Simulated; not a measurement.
Single-point calculation of Zr₄TiC₅

Zr₄TiC₅ (20 atoms in the cell), set up with DFT, PBE, plane waves, PAW.

The structure was built on a prototype by a generator; it need not be a known phase.

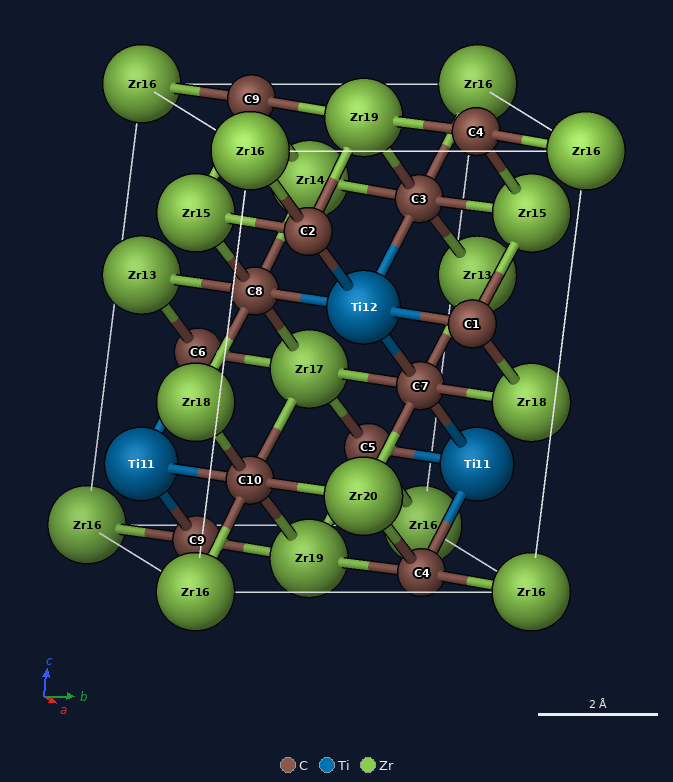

**Figure 1.** The structure (ball-and-stick view of the cell of the calculation, seen slightly off an axis; atoms are numbered from 1 in the order of the input). An atom can appear more than once, as a periodic image. Near neighbours in the periodic cell (some may lie outside the picture): C has 1 Ti at 2.26 to 2.27 Å and 5 Zr at 2.31 to 2.39 Å; C has 2 Ti at 2.33 Å and 4 Zr at 2.31 to 2.32 Å; Ti has 6 C at 2.26 to 2.33 Å; Zr has 6 C at 2.31 to 2.39 Å.

## What the run reported

```csv
quantity,value
outcome,refused by the program
space group (tolerance 0.01 Å),P-1 (2)
hardware,"4 threads of Arm Neoverse V2, 24 GiB of memory available, shared host"
```

## What went wrong

The input was spoiled on purpose: a value of the wrong type (`accuracy`). The program refused the input: “YAML parse error: error: line 40 column 1: unknown variant `2.5`, expected one of low, medium, high --> <input>:40:1 | 38 | eigenvalues: true 39 | stress: true 40 | accuracy: 2.5 | ^ unknown variant `2.5`, expected one of low, medium, high”

## Input file
```yaml
crystal:
  lattice:
    - [2.33621, 2.321378, 4.629369]
    - [-2.325648, -2.333167, 4.629982]
    - [6.984782, -4.646847, 2.328654]
  atoms:
    - { symbol: C, position: [0.9444506196, 0.7451909686, 0.6003467441] }
    - { symbol: C, position: [0.8465288811, 0.2562727521, 0.7949552316] }
    - { symbol: C, position: [0.3572718554, 0.7449841139, 0.7949915768] }
    - { symbol: C, position: [0.7409782761, 0.7563499586, 0.0055507955] }
    - { symbol: C, position: [0.1540670452, 0.7558826601, 0.2001289491] }
    - { symbol: C, position: [0.0489682439, 0.2507859819, 0.40039286] }
    - { symbol: C, position: [0.5491406837, 0.7507453523, 0.4001008811] }
    - { symbol: C, position: [0.4539397717, 0.2559146511, 0.6002589556] }
    - { symbol: C, position: [0.2519131822, 0.2450243221, 0.0053937432] }
    - { symbol: C, position: [0.644582933, 0.2452016487, 0.2002086822] }
    - { symbol: Ti, position: [0.3996492946, 0.0003796927, 0.1996572554] }
    - { symbol: Ti, position: [0.6992856072, 0.5003839387, 0.6007589131] }
    - { symbol: Zr, position: [0.2003940327, 0.000626274, 0.5979850683] }
    - { symbol: Zr, position: [0.0998569078, 0.500599834, 0.7993224361] }
    - { symbol: Zr, position: [0.5995638985, 0.0006021718, 0.7996153028] }
    - { symbol: Zr, position: [0.9986931347, 0.0006098379, 0.001107134] }
    - { symbol: Zr, position: [0.2991721924, 0.5006895992, 0.4001401327] }
    - { symbol: Zr, position: [0.7992566285, 0.0005852909, 0.4002775564] }
    - { symbol: Zr, position: [0.4988932336, 0.5005247036, 0.000800269] }
    - { symbol: Zr, position: [0.8981469395, 0.5005358474, 0.2024489752] }
basis:
  ecutwfc: 420
kpoints:
  mp_grid: { grid: [7, 6, 4] }
hamiltonian:
  xc: pbe
scf:
  occupations: { method: gaussian, width: 0.1 }
  max_iter: 75
output:
  forces: true
  eigenvalues: true
  stress: true
accuracy: 2.5
```

Run as:
```bash
dft run input.yaml --threads 4 --pin off --max-ram 9216MiB --backend cpu --events-out ev --progress --plain --runs-dir out
```

## The program's output
```
Error: YAML parse error: error: line 40 column 1: unknown variant `2.5`, expected one of low, medium, high
  --> <input>:40:1
   |
38 |   eigenvalues: true
39 |   stress: true
40 | accuracy: 2.5
   | ^ unknown variant `2.5`, expected one of low, medium, high
```

Cost: the run behind this (20 atoms in its input) lasted 0.02 s of wall time on 4 threads of Arm Neoverse V2. The machine was shared with other jobs. The program was a development build.
